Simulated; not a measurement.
**Gd: single-point calculation**

- system: Gd (4 atoms in the cell)
- method: DFT, PBE, all-electron LAPW, scalar-relativistic, spin-polarised

It belongs to a series of runs on one base structure; here: dhcp relaxed under pressure, LAPW. Figures and captions count atoms from 1; the log counts them from 0 in places.

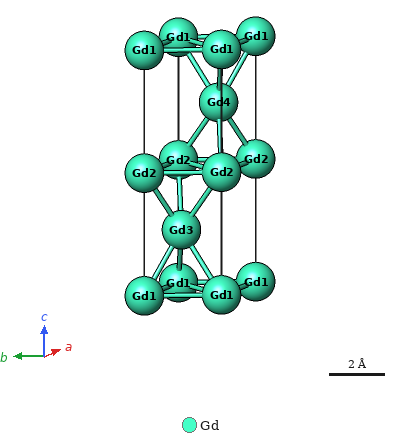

*The structure as given in the input (ball-and-stick view of the cell of the calculation, seen at an oblique angle; atoms are numbered from 1 in the order of the input). An atom can appear more than once, as a periodic image.*

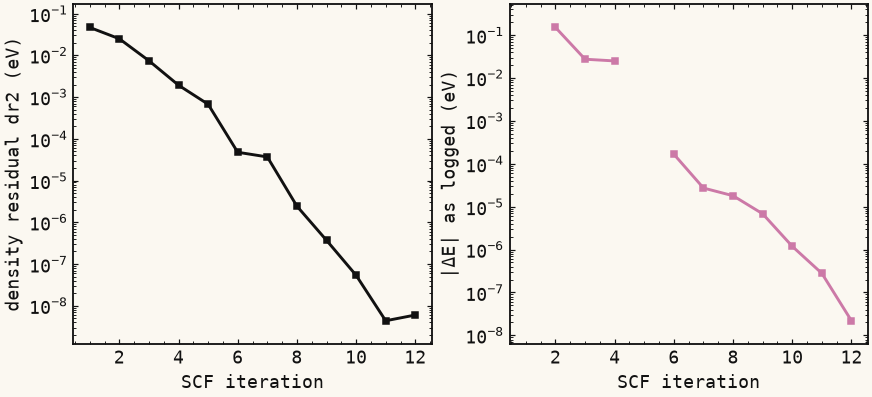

*Convergence of the self-consistent field: density residual dr2 and size of the energy change against the SCF iteration.*

The residual falls almost steadily, with no more than small rises.

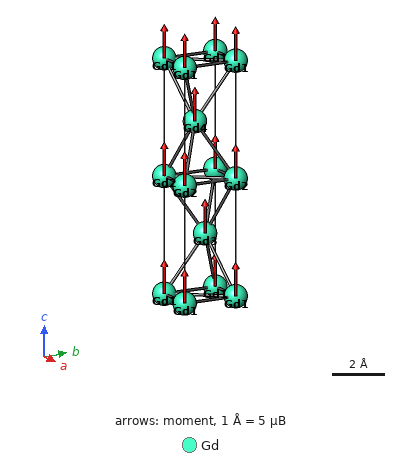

*Magnetic moments of the sites as red arrows (ball-and-stick view of the cell of the calculation, seen slightly off an axis; atoms are numbered from 1 in the order of the input); small moments hardly show. The run is collinear, so the axis drawn is arbitrary.*

Site moments: Gd3, Gd4 (6.78 μB); Gd1, Gd2 (6.76 μB). They are counted near the atoms and needn't add up to the moment of the cell.

These pictures come from the run below.

Input file
```yaml
crystal:
  lattice:
    - [2.8515266176, 0.0, 0.0]
    - [-1.4257633088, 2.4694944904, 0.0]
    - [0.0, 0.0, 9.2170940476]
  atoms:
    - { symbol: Gd, position: [0.0, 0.0, 0.0], spin: 7.0 }
    - { symbol: Gd, position: [0.0, 0.0, 0.5], spin: 7.0 }
    - { symbol: Gd, position: [0.3333333333, 0.6666666667, 0.25], spin: 7.0 }
    - { symbol: Gd, position: [0.6666666667, 0.3333333333, 0.75], spin: 7.0 }
magnetization:
  spin_polarized: true
kpoints:
  mp_grid: { grid: [13, 13, 4] }
scf:
  occupations: { method: fermi_dirac, width: 0.05 }
hamiltonian:
  xc: pbe
  pseudopotentials: { kind: all_electron, lapw: { basis_error: 0.0005 } }
output:
  forces: true
  stress: true
  eigenvalues: true
  populations: true
```

Run as:
```bash
dft run input.yaml --threads 2 --pin off --max-ram 7168MiB --backend cpu --events-out ev --progress --plain --runs-dir out
```

Log
```
Gd: projections on atomic orbitals take those of the free atom 1s2 2s2 2p6 3s2 3p6 3d10 4s2 4p6 4d10 4f7 5s2 5p6 5d1 6s2, of charge +0.00 (hamiltonian.pseudopotentials.projection_atoms)
LAPW: plane waves up to 8.893 Å⁻¹, error target 5.0e-4 eV per atom; small_component_spin mean_spin; Gd in spheres of 1.416 Å, 36 of its electrons in bands, Dirac shells [] (how accurate: hamiltonian.pseudopotentials.lapw.basis_error, Limitations)
Engine: dft, aarch64-unknown-linux-gnu
Pseudopotentials: kind: all_electron
Pseudopotential: Gd, LAPW, valence charge 36, lapw/all_electron/scalar/gaussian/Gd, Koelling and Harmon's equation, gaussian nucleus
Functional definition: PBE
  parameter kappa = 0.804
  parameter beta = 0.06672455060314922
  exchange = pbe_x(kappa = kappa, mu = beta*pi^2/3)
  correlation = pbe_c(beta = beta)
Crystal: 4 atoms, lattice volume = 64.905 Å³
Basis set: ecut = 301.28805849983286 eV, 741 PW (Γ), exchange–correlation at level 2
Bands: 104, of which v1, the nominal top of the filled ones, is band 72 counted from 1 (71 counted from 0)
Symmetry: 24 space group operations
Space group: P63/mmc (ITA 194), of the structure as read, at distance tolerance 4.0e-5 Å
Magnetic group: BNS 194.263 (UNI 1493), of the structure as read, at distance tolerance 4.0e-5 Å
k-points: 63 of 676
Non-local potential: Gd, projectors of the file, none
Initial density: superposition of atomic densities (chi_scale 0.1, normalization cell)
Starting moments: Σ|m| = 28 μB on 4 of 4 sites
Initial wavefunctions: plane waves of lowest kinetic energy (no species holds an atomic orbital)
Functional: x = pbe(κ = 0.804, μ = 0.2195149727645171), c = pbe(β = 0.06672455060314922)
iter 1 solved again at ethr=3.23e-5 eV; its pass at ethr=1.00e-1 eV (dr2=4.65e-2 eV) is discarded
SCF iter   1: F=—  HF=-1226764.413720 eV  |F-HF|=—  |Δ(HF+E_count)|=         —  Δρ=9.84e-3 (↑9.84e-3 ↓7.93e-3)  dr2=4.67e-2  dr2_m=3.05e-2  M=27.189 μB ∫|m|=27.193 μB  β_m=0.30  ethr=3.23e-5  ⟨swp⟩=3.2  Hψ=86232  notcnv=0
Mixer restart at iter 1: flushing history
preconditioner: auto → Kerker (q_TF=auto, 3.116 Å⁻¹)  [metal: Δε(μ)=0.012 eV  Ē_g=14.360 eV  σ=0.050 eV  W_gap=0.06  n_scr=38 (ndim 8)  ℏωp=36.9 eV  f_vac=0.000  D(μ)=3.94/eV (n_scr^D=50)]
spin=Collinear: Kerker preconditioning applied to the charge; magnetization (m = ρ↑ − ρ↓) channel mixes plain (no charge-response kernel on spin).
SCF iter   2: F=—  HF=-1226764.262768 eV  |F-HF|=—  |Δ(HF+E_count)|=   1.51e-1  Δρ=6.58e-3 (↑6.58e-3 ↓5.81e-3)  dr2=2.50e-2  dr2_m=1.45e-2  M=27.195 μB ∫|m|=27.199 μB  β_m=0.50  ethr=3.23e-5  ⟨swp⟩=2.0  Hψ=37560  notcnv=0
SCF iter   3: F=—  HF=-1226764.235333 eV  |F-HF|=—  |Δ(HF+E_count)|=   2.74e-2  Δρ=2.54e-3 (↑2.54e-3 ↓2.26e-3)  dr2=7.44e-3  dr2_m=1.09e-3  M=27.184 μB ∫|m|=27.191 μB  β_m=0.46  ethr=1.73e-5  ⟨swp⟩=2.0  Hψ=37728  notcnv=0
SCF iter   4: F=—  HF=-1226764.210306 eV  |F-HF|=—  |Δ(HF+E_count)|=   2.50e-2  Δρ=1.01e-3 (↑9.12e-4 ↓1.01e-3)  dr2=1.93e-3  dr2_m=1.66e-5  M=27.198 μB ∫|m|=27.205 μB  β_m=0.58  ethr=5.16e-6  ⟨swp⟩=2.1  Hψ=37590  notcnv=0
SCF iter   5: F=—  HF=-1226764.210648 eV  |F-HF|=—  |Δ(HF+E_count)|=         —  Δρ=5.77e-4 (↑5.36e-4 ↓5.77e-4)  dr2=6.74e-4  dr2_m=4.37e-6  M=27.203 μB ∫|m|=27.210 μB  β_m=0.79  ethr=1.34e-6  ⟨swp⟩=2.0  Hψ=37541  notcnv=0
the basis was enlarged: its passes take 8.3 MiB over the memory plan, 2 of 2 planned eigensolver slots
iter 6 solved again at ethr=3.31e-8 eV; its pass at ethr=4.68e-7 eV (dr2=4.77e-5 eV) is discarded
SCF iter   6: F=—  HF=-1226764.210815 eV  |F-HF|=—  |Δ(HF+E_count)|=   1.67e-4  Δρ=1.36e-4 (↑1.36e-4 ↓1.32e-4)  dr2=4.77e-5  dr2_m=3.24e-7  M=27.205 μB ∫|m|=27.214 μB  β_m=0.83  ethr=3.31e-8  ⟨swp⟩=2.0  Hψ=62499  notcnv=0
SCF iter   7: F=—  HF=-1226764.210842 eV  |F-HF|=—  |Δ(HF+E_count)|=   2.72e-5  Δρ=7.14e-5 (↑6.85e-5 ↓7.14e-5)  dr2=3.69e-5  dr2_m=5.56e-8  M=27.207 μB ∫|m|=27.215 μB  β_m=0.61  ethr=3.31e-8  ⟨swp⟩=2.0  Hψ=37538  notcnv=0
SCF iter   8: F=—  HF=-1226764.210824 eV  |F-HF|=—  |Δ(HF+E_count)|=   1.80e-5  Δρ=3.41e-5 (↑3.06e-5 ↓3.41e-5)  dr2=2.44e-6  dr2_m=4.47e-8  M=27.207 μB ∫|m|=27.215 μB  β_m=0.80  ethr=2.57e-8  ⟨swp⟩=2.0  Hψ=37538  notcnv=0
SCF iter   9: F=—  HF=-1226764.210831 eV  |F-HF|=—  |Δ(HF+E_count)|=   6.82e-6  Δρ=1.23e-5 (↑1.09e-5 ↓1.23e-5)  dr2=3.71e-7  dr2_m=4.34e-9  M=27.208 μB ∫|m|=27.216 μB  β_m=0.90  ethr=1.69e-9  ⟨swp⟩=2.4  Hψ=37728  notcnv=0
SCF iter  10: F=—  HF=-1226764.210832 eV  |F-HF|=—  |Δ(HF+E_count)|=   1.19e-6  Δρ=4.68e-6 (↑3.69e-6 ↓4.68e-6)  dr2=5.38e-8  dr2_m=9.62e-10  M=27.208 μB ∫|m|=27.217 μB  β_m=0.95  ethr=2.58e-10  ⟨swp⟩=2.3  Hψ=37659  notcnv=0
SCF iter  11: F=—  HF=-1226764.210832 eV  |F-HF|=—  |Δ(HF+E_count)|=   2.79e-7  Δρ=1.56e-6 (↑1.47e-6 ↓1.56e-6)  dr2=4.38e-9  dr2_m=8.00e-11  M=27.209 μB ∫|m|=27.217 μB  β_m=0.83  ethr=3.74e-11  ⟨swp⟩=2.7  Hψ=37929  notcnv=0
SCF iter  12: F=-1226764.210832 eV  HF=-1226764.210832 eV  |F-HF|=9.08e-9  |Δ(HF+E_count)|=   2.19e-8  Δρ=1.58e-6 (↑1.12e-6 ↓1.58e-6)  dr2=6.01e-9  dr2_m=1.47e-10  M=27.209 μB ∫|m|=27.217 μB  ethr=2.32e-11 (applied; sched 3.04e-12)  ⟨swp⟩=2.0  Hψ=37540  notcnv=0
SCF 1 converged in 12 iterations: F = -1226764.210832 eV  dr2 = 6.01e-9
WARN: an SCF from antiferromagnetic starting moments (-7.00, -7.00, 7.00, 7.00 Bohr magnetons, atom by atom) was not made, by what the run has read of turns of its moments that order reads lower: the deck asks for what bars it, or types moments that do (magnetization.spin_polarized, in the input reference, names some of the keys), or the run goes by scf.lower_state_search: light, the default, which as a rule tries one only behind a close that has lost an order of both signs, or on which an open d or half-filled 4f shell of a PAW file has lost a moment that was set nearer to Hund's than to what is left; or, under a Hubbard U, one that names an f shell that the input leaves bare beside given moments, or a larger moment for a shell of low spin that is given one. standard, with a start from the atoms, tries one behind each close (in a relaxation, ahead of its steps or at their end). To set out from that order, type those moments (crystal.atoms[].spin; where shells were raised to Hund's moment, beside crystal.symmetry.detect: false) under scf.lower_state_search: light. The bands of the close that named these starting moments, or of the one ahead of a search that led to it (under cold or Methfessel-Paxton smearing those of the Gaussian ahead of it) read a cost of -161.04 meV for the turn to them, carried on from a small turn
SCF converged after 12 iterations
Magnetization: 27.2087 μB (85.6044 up, 58.3956 down)
Absolute magnetization: 27.2171 μB (∫|ρ↑−ρ↓|)
Spin contamination: 0.2679 ħ² per cell (⟨S²⟩ above its minimum at these occupations)
Per-site moments (μB) at R_I (Å): [(6.76006177025134, 1.4159870699366113), (6.76006177025134, 1.4159870699366113), (6.779296469173815, 1.4159870699366113), (6.779296469173815, 1.4159870699366113)]
Free energy (F): -1226764.210832 eV
Harris-Foulkes:  -1226764.210832 eV  (|F-HF|=9.08e-9)
Internal energy: -1226764.177561 eV  (E = F + TS)
E sigma→0 (E₀):  -1226764.194197 eV
Entropy (-TS):   -0.033271 eV (-8.318 meV/atom)
Fermi energy:    30.329326 eV
--- Per-component energies (eV) ---
  E_band       = -11478.172190
  E_kinetic    = 1333561.116210
  E_xc         = -27249.426488
  E_electrostatic = -2533075.867283  (all electrons and nuclei)
  E_smearing   = -0.033271  (= −TS)
  E_closure    = 0.000000  (closes the sum)
  E_atoms      = -1226716.715253  (free atoms, spherical and without spin; not in F)
  Σ components = -1226764.210832   (vs F -1226764.210832, Δ=0.00e0)
  Basis errors (estimates in eV, not in F): energy 1.1e-4 per atom: plane waves 9.1e-5 (4.6e-5 summed), levels above the bands 7.3e-106, relativity 2.0e-7, radial functions 2.0e-5, core shells 5.4e-10; eigenvalues (radial functions only) 1.3e-6; not estimated: angular momenta, meshes, grids; target (lapw.basis_error) 5.0e-4; muffin-tin radii Gd 1.416 Å
--- Forces (eV/Å), atoms counted from 1 ---
  atom   1  Gd     0.00000000     0.00000000     0.00000000
  atom   2  Gd    -0.00000000     0.00000000     0.00000000
  atom   3  Gd    -0.00000000     0.00000000     0.00000000
  atom   4  Gd    -0.00000000    -0.00000000    -0.00000000
  max |Σ_I F_I| component: 4.63e-17 eV/Å
--- Stress (GPa, compression-positive) ---
       70.039888       0.000000      -0.000000
        0.000000      70.039888      -0.000000
       -0.000000      -0.000000      70.051987
  P = ⅓ Tr σ = 70.0439 GPa (700.439 kbar)
--- Band table (eV; the first three rows and the last of 126) ---
  k-point 0 ↑: bands = ["-333.2546", "-333.2546", "-333.2386", "-333.2386", "-240.3062", "-240.3062", "-240.2942", "-240.2942", "-240.2937", "-240.2937", "-240.2937", "-240.2937", "-240.2665", "-240.2665", "-240.2665", "-240.2665", "-111.8225", "-111.8225", "-111.8223", "-111.8223", "-111.8223", "-111.8223", "-111.8221", "-111.8221", "-111.8176", "-111.8176", "-111.8164", "-111.8164", "-111.8164", "-111.8164", "-111.8138", "-111.8138", "-111.7850", "-111.7850", "-111.7850", "-111.7850", "-14.7855", "-14.3028", "-14.3015", "-13.7635", "5.5183", "7.7573", "7.7657", "9.8304", "9.8304", "10.1479", "10.1479", "10.1493", "10.1493", "10.4861", "10.4861", "10.5516", "26.1194", "26.1561", "26.2068", "26.2372", "26.2999", "26.4528", "26.5599", "26.6637", "26.6637", "26.6694", "26.6694", "26.7342", "26.7893", "26.7893", "26.7969", "26.7969", "26.9573", "26.9573", "26.9636", "26.9673", "26.9673", "27.0538", "27.2134", "27.2134", "27.2634", "27.2634", "27.2870", "27.2928", "27.3119", "27.3177", "28.0524", "28.1114", "31.5294", "31.5294", "31.7390", "31.7390", "32.2066", "32.7138", "32.7138", "32.7240", "32.7457", "33.0728", "33.0728", "35.6454", "35.6454", "36.9666", "36.9666", "37.1448", "38.7432", "38.7432", "40.6253", "40.6253"]
  k-point 1 ↑: bands = ["-333.2546", "-333.2546", "-333.2386", "-333.2386", "-240.3062", "-240.3062", "-240.2942", "-240.2942", "-240.2937", "-240.2937", "-240.2937", "-240.2937", "-240.2665", "-240.2665", "-240.2665", "-240.2665", "-111.8225", "-111.8225", "-111.8224", "-111.8224", "-111.8222", "-111.8222", "-111.8221", "-111.8221", "-111.8176", "-111.8176", "-111.8164", "-111.8164", "-111.8164", "-111.8164", "-111.8138", "-111.8138", "-111.7850", "-111.7850", "-111.7850", "-111.7850", "-14.7503", "-14.4929", "-14.1034", "-13.8068", "5.6783", "6.8617", "8.7355", "9.8540", "9.8540", "10.0247", "10.0247", "10.2753", "10.2753", "10.3050", "10.4597", "10.4597", "26.1581", "26.1627", "26.2421", "26.2858", "26.4410", "26.4800", "26.5592", "26.6743", "26.6743", "26.6797", "26.6797", "26.7321", "26.7582", "26.7582", "26.7641", "26.7641", "26.8405", "27.0023", "27.0023", "27.0168", "27.0168", "27.1885", "27.1885", "27.2303", "27.2303", "27.2518", "27.2877", "27.2917", "27.3129", "27.3170", "27.8519", "27.8866", "31.6406", "31.6406", "31.8508", "31.8508", "31.9280", "32.0831", "32.5376", "32.5376", "32.8588", "32.8588", "34.1139", "35.9531", "35.9531", "36.7147", "36.9585", "36.9585", "38.8459", "38.8459", "40.2434", "40.2434"]
  k-point 2 ↑: bands = ["-333.2546", "-333.2546", "-333.2386", "-333.2386", "-240.3062", "-240.3062", "-240.2942", "-240.2942", "-240.2937", "-240.2937", "-240.2937", "-240.2937", "-240.2665", "-240.2665", "-240.2665", "-240.2665", "-111.8224", "-111.8224", "-111.8224", "-111.8224", "-111.8222", "-111.8222", "-111.8222", "-111.8222", "-111.8176", "-111.8176", "-111.8164", "-111.8164", "-111.8164", "-111.8164", "-111.8138", "-111.8138", "-111.7850", "-111.7850", "-111.7850", "-111.7850", "-14.6489", "-14.6489", "-13.9279", "-13.9279", "6.1419", "6.1419", "9.6422", "9.6422", "9.9218", "9.9218", "9.9218", "9.9218", "10.3851", "10.3851", "10.3851", "10.3851", "26.1625", "26.1625", "26.2612", "26.2612", "26.5310", "26.5310", "26.6986", "26.6986", "26.6986", "26.6986", "26.7238", "26.7238", "26.7238", "26.7238", "26.7420", "26.7420", "27.0663", "27.0663", "27.0663", "27.0663", "27.1614", "27.1614", "27.1651", "27.1651", "27.1651", "27.1651", "27.2895", "27.2895", "27.3151", "27.3151", "27.5513", "27.5513", "31.8547", "31.8547", "31.8908", "31.8908", "31.8908", "31.8908", "32.4777", "32.4777", "32.4777", "32.4777", "35.5825", "35.5825", "36.5716", "36.5716", "36.5716", "36.5716", "39.4342", "39.4342", "39.4342", "39.4342"]
  k-point 62 ↓: bands = ["-327.4960", "-327.4960", "-327.4760", "-327.4760", "-234.5793", "-234.5793", "-234.5724", "-234.5724", "-234.5707", "-234.5707", "-234.5707", "-234.5707", "-234.5467", "-234.5467", "-234.5467", "-234.5467", "-106.1525", "-106.1525", "-106.1525", "-106.1525", "-106.1513", "-106.1513", "-106.1469", "-106.1469", "-106.1437", "-106.1437", "-106.1436", "-106.1436", "-106.1378", "-106.1378", "-106.1377", "-106.1377", "-106.1202", "-106.1202", "-106.1201", "-106.1201", "-10.6193", "-10.6193", "-10.5305", "-10.5305", "8.3397", "8.3397", "8.6132", "8.6132", "9.3658", "9.3658", "9.7395", "9.7395", "11.2424", "11.2424", "11.6048", "11.6048", "27.5113", "27.5113", "29.8246", "29.8246", "30.3417", "30.3417", "30.9631", "30.9631", "31.1974", "31.1974", "31.2715", "31.2715", "31.5225", "31.5225", "31.6536", "31.6536", "31.6973", "31.6973", "31.8132", "31.8132", "31.9631", "31.9631", "32.0402", "32.0402", "32.2100", "32.2100", "32.2231", "32.2231", "32.2929", "32.2929", "32.5029", "32.5029", "32.7170", "32.7170", "32.7666", "32.7666", "34.4851", "34.4851", "34.6479", "34.6479", "36.2462", "36.2462", "37.5457", "37.5457", "40.8062", "40.8062", "42.0359", "42.0359", "45.2392", "45.2392", "46.6453", "46.6453"]
--- Löwdin populations: 4 sites ---
  site symbol       q [e]    m [muB]
     0     Gd     63.9681     6.8016
     1     Gd     63.9681     6.8016
     2     Gd     63.9754     6.8269
     3     Gd     63.9754     6.8269
  spilling = 0.000442 (of n_electrons = 256.000000)
```

File populations.tsv
```
# site	symbol	l	j	q_up	q_dn
# orbitals = lowdin
# n_electrons = 256.000000
# spilling = 0.000442
# projection_atom_Gd: 1s2 2s2 2p6 3s2 3p6 3d10 4s2 4p6 4d10 4f7 5s2 5p6 5d1 6s2
0	Gd	0_1S	-	0.999999	0.999999
0	Gd	0_2S	-	0.999958	0.999953
0	Gd	0_3S	-	0.999450	0.999378
0	Gd	0_4S	-	0.994281	0.993580
0	Gd	0_5S	-	0.919640	0.912960
0	Gd	0_6S	-	0.206684	0.184599
0	Gd	1_2P	-	3.000000	3.000000
0	Gd	1_3P	-	2.999983	2.999983
0	Gd	1_4P	-	2.999021	2.998934
0	Gd	1_5P	-	2.869709	2.812645
0	Gd	2_3D	-	4.999998	4.999998
0	Gd	2_4D	-	4.999742	4.999813
0	Gd	2_5D	-	1.468225	1.379684
0	Gd	3_4F	-	6.928152	0.301693
1	Gd	0_1S	-	0.999999	0.999999
1	Gd	0_2S	-	0.999958	0.999953
1	Gd	0_3S	-	0.999450	0.999378
1	Gd	0_4S	-	0.994281	0.993580
1	Gd	0_5S	-	0.919640	0.912960
1	Gd	0_6S	-	0.206684	0.184599
1	Gd	1_2P	-	3.000000	3.000000
1	Gd	1_3P	-	2.999983	2.999983
1	Gd	1_4P	-	2.999021	2.998934
1	Gd	1_5P	-	2.869709	2.812645
1	Gd	2_3D	-	4.999998	4.999998
1	Gd	2_4D	-	4.999742	4.999813
1	Gd	2_5D	-	1.468225	1.379684
1	Gd	3_4F	-	6.928152	0.301693
2	Gd	0_1S	-	0.999999	0.999999
2	Gd	0_2S	-	0.999960	0.999955
2	Gd	0_3S	-	0.999468	0.999400
2	Gd	0_4S	-	0.994457	0.993811
2	Gd	0_5S	-	0.922004	0.916461
2	Gd	0_6S	-	0.211176	0.187968
2	Gd	1_2P	-	3.000000	3.000000
2	Gd	1_3P	-	2.999984	2.999984
2	Gd	1_4P	-	2.999053	2.998963
2	Gd	1_5P	-	2.874531	2.819162
2	Gd	2_3D	-	4.999998	4.999998
2	Gd	2_4D	-	4.999740	4.999808
2	Gd	2_5D	-	1.477905	1.360198
2	Gd	3_4F	-	6.922871	0.298502
3	Gd	0_1S	-	0.999999	0.999999
3	Gd	0_2S	-	0.999960	0.999955
3	Gd	0_3S	-	0.999468	0.999400
3	Gd	0_4S	-	0.994457	0.993811
3	Gd	0_5S	-	0.922004	0.916461
3	Gd	0_6S	-	0.211176	0.187968
3	Gd	1_2P	-	3.000000	3.000000
3	Gd	1_3P	-	2.999984	2.999984
3	Gd	1_4P	-	2.999053	2.998963
3	Gd	1_5P	-	2.874531	2.819162
3	Gd	2_3D	-	4.999998	4.999998
3	Gd	2_4D	-	4.999740	4.999808
3	Gd	2_5D	-	1.477905	1.360198
3	Gd	3_4F	-	6.922871	0.298502
```

Results in brief

| quantity | value |
| --- | --- |
| outcome | converged |
| space group (tolerance 0.01 Å) | P6₃/mmc (194) |
| electrons in bands (core shells apart) | 144 |
| free energy | −1226764.2108 eV |
| Fermi energy | 30.329 eV |
| net moment of the cell | 27.21 μB |
| integrated absolute moment | 27.22 μB |
| pressure | 70.04 GPa |
| largest force (length of the vector) | under 0.001 eV/Å |
| hardware | 2 threads of Arm Neoverse V1, 24 GiB of memory available, shared host |
| wall time | 4.6 min (CPU time 9 min) |
| peak memory | 2 GiB |

Notes

The electronic state found may not be the lowest one. The program warns: another magnetic order may lie lower. The cell is under a pressure of 70 GPa at this level, so it is not at its equilibrium volume.
